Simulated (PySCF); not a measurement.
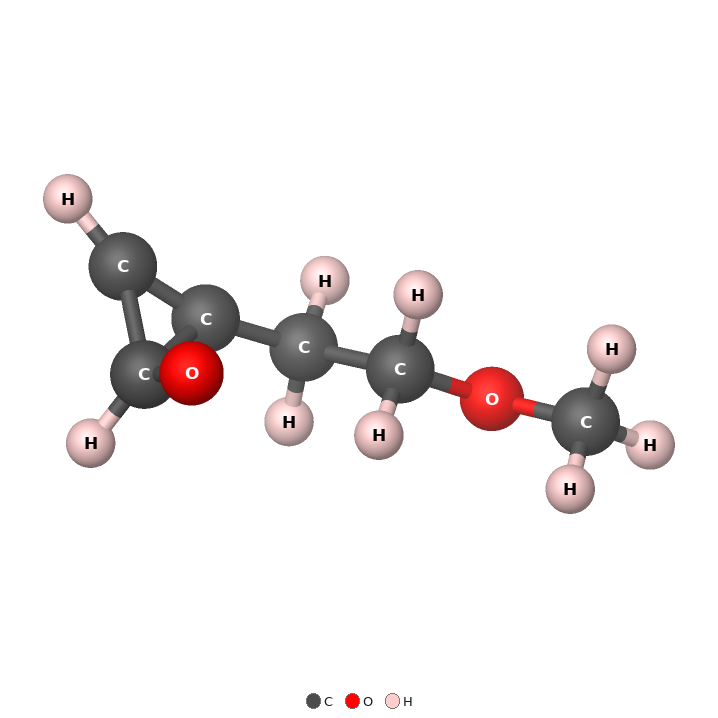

Charge 0, doublet. Computed geometry: GFN2-xTB optimisation. No frequency run is at hand to confirm it as a minimum. Properties computed with UKS B3LYP, pcH-1 on C H O, non-relativistic (PySCF 2.14.0).

Q: What is the isotropic g value?

A: 2.00809.

Q: Estimate the ⟨S²⟩ of the determinant.

A: 0.757.

Timing: the PySCF run behind this (17 atoms in its input) took 88 s of wall time on one thread of Arm Neoverse V1, with a peak memory of 0.97 GiB. The host was shared with other jobs.
